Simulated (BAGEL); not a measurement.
# SiNH4S (SMILES N[SiH2][S]) at UHF/3-21G (density fitting with qzvpp-jkfit)

Aim: the electronic atomisation energy of SiNH4S at UHF/3-21G (density fitting with qzvpp-jkfit), from 5 runs. 

The results are computed with BAGEL 1.2.2.

20 further runs of the same task are left out: 20 set aside as unsound or not needed.

## 1. Starting point

SiNH4S has 7 atoms, charge 0, and is taken as a doublet. As SMILES, `N[SiH2][S]`. Geometry: relaxed at PBE0-D4/def2-TZVP. This is one conformer, not always the lowest.

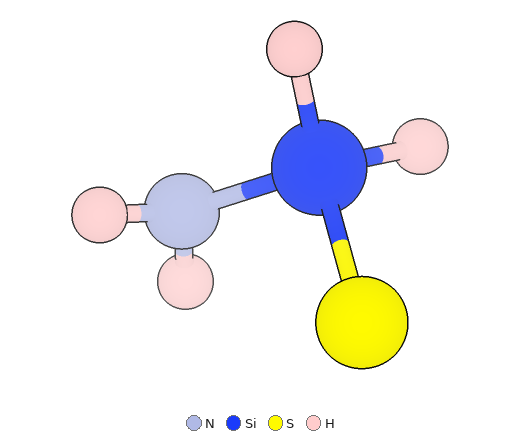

The structure, seen from a chosen angle (nitrogen light blue, silicon blue, sulfur yellow, hydrogen pink).

## 2. A single-point energy at UHF/3-21G (density fitting with qzvpp-jkfit)

Input file input.json:

```json
{ "bagel": [

{
  "title": "molecule",
  "basis": "3-21g",
  "df_basis": "qzvpp-jkfit",
  "angstrom": true,
  "geometry": [
    { "atom": "N", "xyz": [   -0.745300,    0.024700,   -0.769600 ] },
    { "atom": "Si", "xyz": [    0.651700,   -0.008000,    0.239500 ] },
    { "atom": "S", "xyz": [   -0.104200,   -0.184300,    2.215000 ] },
    { "atom": "H", "xyz": [   -1.342400,    0.837600,   -0.753400 ] },
    { "atom": "H", "xyz": [   -1.289700,   -0.817300,   -0.880200 ] },
    { "atom": "H", "xyz": [    1.406500,    1.253500,    0.044800 ] },
    { "atom": "H", "xyz": [    1.484600,   -1.174200,   -0.141800 ] }
  ]
},
{ "title": "uhf", "nopen": 1 },
{ "title": "print", "file": "orbitals.molden", "orbitals": true }

]}
```

The run is started by

```sh
$ BAGEL_NUM_THREADS=1 BAGEL input.json > input.out
```

The program printed:

```text
* using 1 threads per process

  ===============================================================
  ===============================================================

  *** Geometry ***

  { "atom" : "N", "xyz" : [     -1.408413,      0.046676,     -1.454333 ] },
  { "atom" : "Si", "xyz" : [      1.231535,     -0.015118,      0.452589 ] },
  { "atom" : "S", "xyz" : [     -0.196909,     -0.348277,      4.185743 ] },
  { "atom" : "H", "xyz" : [     -2.536768,      1.582835,     -1.423720 ] },
  { "atom" : "H", "xyz" : [     -2.437180,     -1.544473,     -1.663337 ] },
  { "atom" : "H", "xyz" : [      2.657900,      2.368772,      0.084660 ] },
  { "atom" : "H", "xyz" : [      2.805487,     -2.218916,     -0.267963 ] },

  Number of auxiliary basis functions:      405

  Since a DF basis is specified, we compute 2- and 3-index integrals:
    o Being stored without compression. Storage requirement is 0.006 GB

  Number of basis functions:       43
  Number of electrons      :       41

    * METHOD: MOLECULE                             0.09

  *** Open-shell HF ***

  === Nuclear Repulsion ===
   143.5444204891

      * DIIS with orbital gradients will be used.

  === UHF iteration (3-21g) ===
      0       -739.31726533          0.05205764           0.04
      1       -739.41850531          0.02559473           0.04
      2       -739.43901531          0.01438453           0.04
      3       -739.44572517          0.00133680           0.05
      4       -739.44614440          0.00033234           0.04
      5       -739.44619322          0.00008226           0.03
      6       -739.44620679          0.00001937           0.03
      7       -739.44621103          0.00000825           0.03
      8       -739.44621257          0.00000436           0.03
      9       -739.44621313          0.00000119           0.03
     10       -739.44621315          0.00000033           0.03
     11       -739.44621315          0.00000021           0.04
     12       -739.44621315          0.00000019           0.04
     13       -739.44621315          0.00000019           0.05
     14       -739.44621315          0.00000019           0.05
     15       -739.44621315          0.00000019           0.03
     16       -739.44621315          0.00000019           0.04
     17       -739.44621315          0.00000018           0.03
     18       -739.44621315          0.00000017           0.03
     19       -739.44621315          0.00000013           0.04
     20       -739.44621315          0.00000008           0.05
     21       -739.44621315          0.00000005           0.04
     22       -739.44621315          0.00000003           0.03
     23       -739.44621315          0.00000001           0.03
     24       -739.44621315          0.00000001           0.03
    * SCF iteration converged.

    * S^2 (UHF) is 0.7530

    * Permanent dipole moment:
           (    0.072799,    -0.046725,     0.632514) a.u.

    * METHOD: UHF                                  1.02

    * METHOD: PRINT                                0.00

  ===============================================================
```

Wall time 1.5 s (1 thread of Intel Xeon 6975P-C (Granite Rapids), shared host); peak memory 0.08 GiB.

## 3. The H atom, same level

Input file calc.json:

```json
{ "bagel" : [

{
  "title" : "molecule",
  "basis" : "3-21g",
  "df_basis" : "qzvpp-jkfit",
  "angstrom" : true,
  "geometry" : [
    { "atom" : "H", "xyz" : [       0.000000,       0.000000,       0.000000 ] }
  ]
},

{
  "title" : "uhf",
  "nopen" : 1
},

{
  "title" : "print",
  "file" : "orbitals.molden",
  "orbitals" : true
}

]}
```

Run the same way, it converges to -0.49620 Eh (log not shown).

## 4. The N atom

Input file calc.json:

```json
{ "bagel" : [

{
  "title" : "molecule",
  "basis" : "3-21g",
  "df_basis" : "qzvpp-jkfit",
  "angstrom" : true,
  "geometry" : [
    { "atom" : "N", "xyz" : [    0.000000,    0.000000,    0.000000 ] }
  ]
},
{
  "title" : "uhf",
  "nopen" : 3
},
{
  "title" : "print",
  "file" : "orbitals.molden",
  "orbitals" : true
}

]}
```

Run the same way, it converges to -54.10535 Eh (log not shown).

## 5. The S atom

Input file input.json:

```json
{ "bagel": [

{
  "title": "molecule",
  "basis": "3-21g",
  "df_basis": "qzvpp-jkfit",
  "angstrom": true,
  "geometry": [
    { "atom": "S", "xyz": [       0.000000,       0.000000,       0.000000 ] }
  ]
},

{ "title": "uhf", "nopen": 2 },

{ "title": "print", "file": "orbitals.molden", "orbitals": true }

]}
```

Run the same way, it converges to -395.55134 Eh (log not shown).

## 6. The Si atom at the same level

Input file calc.json:

```json
{ "bagel" : [

{
  "title" : "molecule",
  "basis" : "3-21g",
  "df_basis" : "qzvpp-jkfit",
  "angstrom" : true,
  "geometry" : [
    { "atom" : "Si", "xyz" : [       0.000000,       0.000000,       0.000000 ] }
  ]
},

{ "title" : "uhf", "nopen" : 2 },

{ "title" : "print", "file" : "orbitals.molden", "orbitals" : true }

]}
```

The run is started by

```sh
$ BAGEL_NUM_THREADS=1 BAGEL calc.json > calc.out
```

The program printed:

```text
* using 1 threads per process

  ===============================================================
  ===============================================================

  *** Geometry ***

  { "atom" : "Si", "xyz" : [      0.000000,      0.000000,      0.000000 ] },

  Number of auxiliary basis functions:      128

  Since a DF basis is specified, we compute 2- and 3-index integrals:
    o Being stored without compression. Storage requirement is 0.000 GB

  Number of basis functions:       13
  Number of electrons      :       14

    * METHOD: MOLECULE                             0.01

  *** Open-shell HF ***

  === Nuclear Repulsion ===
     0.0000000000

      * DIIS with orbital gradients will be used.

  === UHF iteration (3-21g) ===
      0       -287.33483025          0.01128522           0.00
      1       -287.34347179          0.00383121           0.00
      2       -287.34424454          0.00124602           0.00
      3       -287.34438490          0.00016976           0.00
      4       -287.34439140          0.00001586           0.00
      5       -287.34439170          0.00000335           0.00
      6       -287.34439171          0.00000039           0.00
      7       -287.34439171          0.00000003           0.00
      8       -287.34439171          0.00000000           0.00
    * SCF iteration converged.

    * S^2 (UHF) is 2.0000

    * Permanent dipole moment:
           (    0.000000,    -0.000000,    -0.000000) a.u.

    * METHOD: UHF                                  0.03

    * METHOD: PRINT                                0.00

  ===============================================================
```

It took 0.4 s on 1 thread of Intel Xeon 6975P-C (Granite Rapids), shared host; peak memory 0.08 GiB.

## 7. What came out

At UHF/3-21G (density fitting with qzvpp-jkfit):

| quantity | value |
| --- | --- |
| molecule: total energy | -739.44621 Eh |
| molecule: dipole moment | 1.62 D |
| molecule: ⟨S²⟩ | 0.753 |
| H atom: total energy | -0.49620 Eh |
| H atom: dipole moment | 0.00 D |
| H atom: ⟨S²⟩ | 0.750 |
| N atom: total energy | -54.10535 Eh |
| N atom: dipole moment | 0.00 D |
| N atom: ⟨S²⟩ | 3.752 |
| S atom: total energy | -395.55134 Eh |
| S atom: dipole moment | 0.00 D |
| S atom: ⟨S²⟩ | 2.001 |
| Si atom: total energy | -287.34439 Eh |
| Si atom: dipole moment | 0.00 D |
| Si atom: ⟨S²⟩ | 2.000 |
| electronic atomisation energy | 12.526 eV |

What this shows: Taking the molecule apart into free atoms costs 12.53 eV (289 kcal/mol), before zero-point energy and without spin-orbit coupling. Hartree–Fock lacks the correlation of the bonding pairs, which as a rule makes this value much too low; in minimal bases other errors can mask that. The basis has no polarisation functions, which makes bonds too weak.
